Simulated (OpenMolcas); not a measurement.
# doublet [SOF2]+ at 3 levels

We compute a comparison of 3 runs (ROHF/STO-3G, UPBE/STO-3G, ROMP2/STO-3G) of doublet [SOF2]+. 

The results are computed with OpenMolcas 26.06.

## Step 1: The system as given

The species is [SOF2]+ (4 atoms), meant as a doublet with charge +1. SMILES of the parent species: `O=S(F)F`. The coordinates come from a PBE0-D4/def2-TZVP relaxation. That shape belongs to the parent species and isn't relaxed for this state.

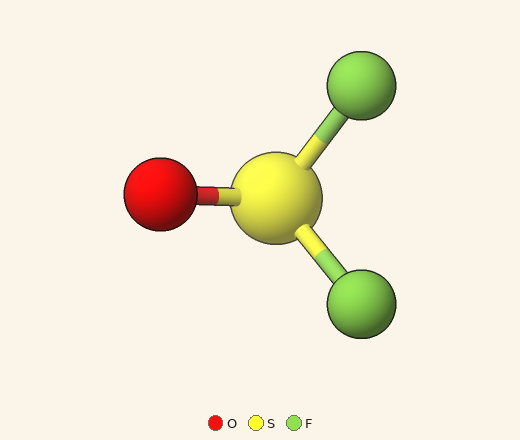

Viewed from a chosen angle; oxygen red, sulfur yellow, fluorine green.

## Step 2: The energy at ROHF/STO-3G (run 1)

File geom.xyz:

```xyz
4

O      0.932400     0.066600    -1.017800
S     -0.151300    -0.426200    -0.245700
F     -1.124400     0.804200     0.000400
F      0.343300    -0.444600     1.263100
```

File step1.inp:

```
* F2OS Hartree-Fock
>>> EXPORT MOLCAS_PRINT=2
&gateway
baslib=$CurrDir
coord=geom.xyz
basis=STO-3G
group=NoSym
&seward
&scf
uhf
charge=1
spin=2
scramble=0.25
prorbitals=1 1
&rasscf
fileorb=$Project.UnaOrb
spin=2
nactel=1 0 0
inactive=20
ras2=1
outorbitals=Canonical
orblisting=Nothing
```

The basis set STO-3G is read from a file made from the Basis Set Exchange's data (not shown).

Command:

```sh
$ export MOLCAS_MEM=1860
$ pymolcas step1.inp > step1.log
```

Output:

```text
--- Start Module: gateway ---
[...]
--- Stop Module: gateway /rc=_RC_ALL_IS_WELL_ ---
[...]
      Basis functions           24
[...]
--- Start Module: scf ---
[...]
       Convergence after  29 Iterations
[...]
::    Total SCF energy                               -662.6314554340
[...]
      Total spin, S                                     0.5129240648
[...]
--- Stop Module: scf /rc=_RC_ALL_IS_WELL_ ---
[...]
--- Start Module: rasscf ---
[...]
      Number of active orbitals                  1
[...]
      Spin quantum number                      0.5
[...]
      Active orbitals                            1
[...]
      Number of CSFs                             1
[...]
      Number of root(s) required                 1
[...]
      Convergence after  9 iterations
[...]
      printout of CI-coefficients larger than  0.05 for root  1
      energy=    -662.628622
      conf/sym  1     Coeff  Weight
             1  u   1.00000 1.00000
      Natural orbitals and occupation numbers for root  1
      sym 1:   1.000000
      ************************************************************************************************************************
      *                                                    Final results                                                     *
[...]
::    RASSCF root number  1 Total energy:   -662.62862238
[...]
      Total electronic charge=   41.000000
      Total            charge=    1.000000
[...]
      Dipole Moment (debye):
      Origin of the operator (angstrom)=   -0.0554   -0.0666   -0.0015
                   X= -2.5880E-01               Y= -1.0943E+00               Z= -7.8216E-01           Total=  1.3698E+00
      Center of Charge (angstrom)
[...]
--- Stop Module: rasscf /rc=_RC_ALL_IS_WELL_ ---
[...]
```

It took 2.9 s on 1 thread of Arm Neoverse V1, shared host; peak memory 0.37 GiB.

## Step 3: A single-point energy at UPBE/STO-3G (run 2)

geom.xyz is that of step 2.

File mol.inp:

```
&GATEWAY
 BasLib=$CurrDir
 Coord=geom.xyz
 Basis=STO-3G
 Group=NoSym

&SEWARD
 GridInput
 Grid=UltraFine
 End of Grid

&SCF
 UHF
 Charge=1
 Spin=2
 KSDFT=PBE
 Thresholds=1e-10 1e-07 1e-07 1e-05
 PrOrbitals=1 1
```

The basis set STO-3G is read from a file made from the Basis Set Exchange's data (not shown).

Command:

```sh
$ export MOLCAS_MEM=1860
$ pymolcas mol.inp > mol.log
```

Output:

```text
--- Start Module: gateway ---
[...]
--- Stop Module: gateway /rc=_RC_ALL_IS_WELL_ ---
--- Start Module: seward ---
[...]
      Basis functions           24
--- Stop Module: seward /rc=_RC_ALL_IS_WELL_ ---
--- Start Module: scf ---
[...]
       Convergence after  23 Iterations
[...]
::    Total KS-DFT energy                            -663.8273359240
[...]
      Total spin, S                                     0.5020259354
[...]
      Total electronic charge=   41.000000
      Total            charge=    1.000000
[...]
      Dipole Moment (debye):
      Origin of the operator (angstrom)=   -0.0554   -0.0666   -0.0015
                   X= -6.2326E-01               Y= -1.0002E+00               Z= -2.6506E-01           Total=  1.2079E+00
      Center of Charge (angstrom)
[...]
--- Stop Module: scf /rc=_RC_ALL_IS_WELL_ ---
[...]
```

Run time: 8.7 s. Hardware: 1 thread of Arm Neoverse V1, shared host; peak memory 0.37 GiB.

## Step 4: A single-point energy at ROMP2/STO-3G (run 3)

geom.xyz is that of step 3.

File mol.input:

```
&GATEWAY
  BasLib=$CurrDir
  Coord=geom.xyz
  Basis=STO-3G
  Group=NoSym

&SEWARD

&SCF
  UHF
  Charge=1
  Spin=2
  Thresholds=1e-10 1e-07 1e-07 1e-05
  PrOrbitals=1 1

&RASSCF
  FileOrb=$Project.UnaOrb
  Spin=2
  Nactel=1 0 0
  Inactive=20
  Ras2=1
  OutOrbitals=Canonical
  OrbListing=Nothing

&CASPT2
  IPEA=0.0
  Frozen=8
```

The basis set STO-3G is read from a file made from the Basis Set Exchange's data (not shown).

Command:

```sh
$ export MOLCAS_MEM=1860
$ pymolcas mol.input > mol.log
```

Output:

```text
--- Start Module: gateway ---
[...]
--- Stop Module: gateway /rc=_RC_ALL_IS_WELL_ ---
[...]
      Basis functions           24
[...]
       Convergence after  43 Iterations
[...]
::    Total SCF energy                               -662.6314554341
[...]
      Total spin, S                                     0.5129240700
[...]
--- Start Module: rasscf ---
[...]
      Number of active orbitals                  1
[...]
      Spin quantum number                      0.5
[...]
      Active orbitals                            1
[...]
      Number of CSFs                             1
[...]
      Number of root(s) required                 1
[...]
      Convergence after  9 iterations
[...]
      printout of CI-coefficients larger than  0.05 for root  1
      energy=    -662.628622
      conf/sym  1     Coeff  Weight
             1  u   1.00000 1.00000
      Natural orbitals and occupation numbers for root  1
      sym 1:   1.000000
      ************************************************************************************************************************
      *                                                    Final results                                                     *
[...]
::    RASSCF root number  1 Total energy:   -662.62862238
[...]
      Total electronic charge=   41.000000
      Total            charge=    1.000000
[...]
      Dipole Moment (debye):
      Origin of the operator (angstrom)=   -0.0554   -0.0666   -0.0015
                   X= -2.5866E-01               Y= -1.0944E+00               Z= -7.8200E-01           Total=  1.3698E+00
      Center of Charge (angstrom)
[...]
--- Stop Module: rasscf /rc=_RC_ALL_IS_WELL_ ---
--- Start Module: caspt2 ---
[...]
 ###    WARNING: User changed nr of frozen orbitals.                         ###
 ###############################################################################
[...]
      E2 (Variational):          -0.1024569898
      Total energy:            -662.7310793710
[...]
      Reference weight:           0.94718
[...]
::    CASPT2 Root  1     Total energy:   -662.73107937
[...]
--- Stop Module: caspt2 /rc=_RC_ALL_IS_WELL_ ---
[...]
```

It took 3.6 s on 1 thread of Arm Neoverse V1, shared host; peak memory 0.37 GiB.

## Step 5: Overview of the runs

```csv
run,level,scramble,integration grid,SCF convergence threshold,energy (Eh),wall time
1,ROHF/STO-3G,0.25,–,–,-662.628622,2.9 s
2,UPBE/STO-3G,–,UltraFine,1e-10,-663.827336,8.7 s
3,ROMP2/STO-3G,–,–,1e-10,-662.731079,3.6 s
```

## Step 6: Summary of results

```
           quantity          value
run 3: total energy  -662.73108 Eh
```

In runs 1, 2, 3 the basis is minimal, so dipoles, gaps and forces are rough. All runs together took 15 s, the longest 8.7 s.
